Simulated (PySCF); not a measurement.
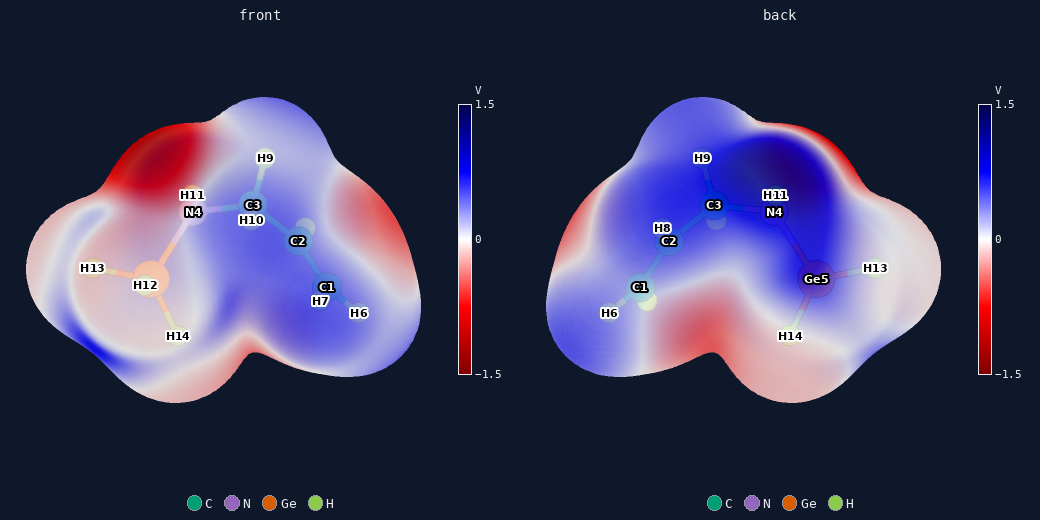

The picture shows: C3H9GeN (SMILES C=CC[NH][GeH3]). The electrostatic potential painted on the density surface at 0.001 e/bohr³, seen from the front and from behind; the colour scale runs from red (negative) to blue (positive).

Geometry: GFN2-xTB.

The calculation used CAM-B3LYP/def2-SVPD, SCF density, gas phase (PySCF 2.14.0).

```yaml
atoms:
  - { symbol: C, position_ang: [-1.9873, -0.0624, -0.8342] }
  - { symbol: C, position_ang: [-1.3002, -0.6033, 0.1540] }
  - { symbol: C, position_ang: [-0.3958, 0.1673, 1.0687] }
  - { symbol: N, position_ang: [1.0061, -0.1962, 0.9086] }
  - { symbol: Ge, position_ang: [1.9392, 0.3571, -0.5431] }
  - { symbol: H, position_ang: [-2.6074, -0.6484, -1.4918] }
  - { symbol: H, position_ang: [-1.9650, 0.9997, -1.0188] }
  - { symbol: H, position_ang: [-1.3262, -1.6727, 0.3258] }
  - { symbol: H, position_ang: [-0.6857, -0.0071, 2.1123] }
  - { symbol: H, position_ang: [-0.4830, 1.2362, 0.8581] }
  - { symbol: H, position_ang: [1.1520, -1.1639, 1.1674] }
  - { symbol: H, position_ang: [1.8914, 1.8500, -0.5100] }
  - { symbol: H, position_ang: [3.3251, -0.1528, -0.3321] }
  - { symbol: H, position_ang: [1.4361, -0.1041, -1.8872] }
```

> Where is the surface potential most negative and most positive?

The most negative region (about −1.1 V, or −25 kcal/mol for a unit charge) lies over N4, the most positive (about +1.2 V, or +28 kcal/mol for a unit charge) over H11. N4 is a likely acceptor of a hydrogen bond.

Time and hardware: the TDDFT CAM-B3LYP/def2-SVPD run behind this (14 atoms in its input) needed 91 s of wall time on one thread of Intel Xeon at 2.5 GHz, with a peak memory of 0.85 GiB. The host was shared, so the time is rough.
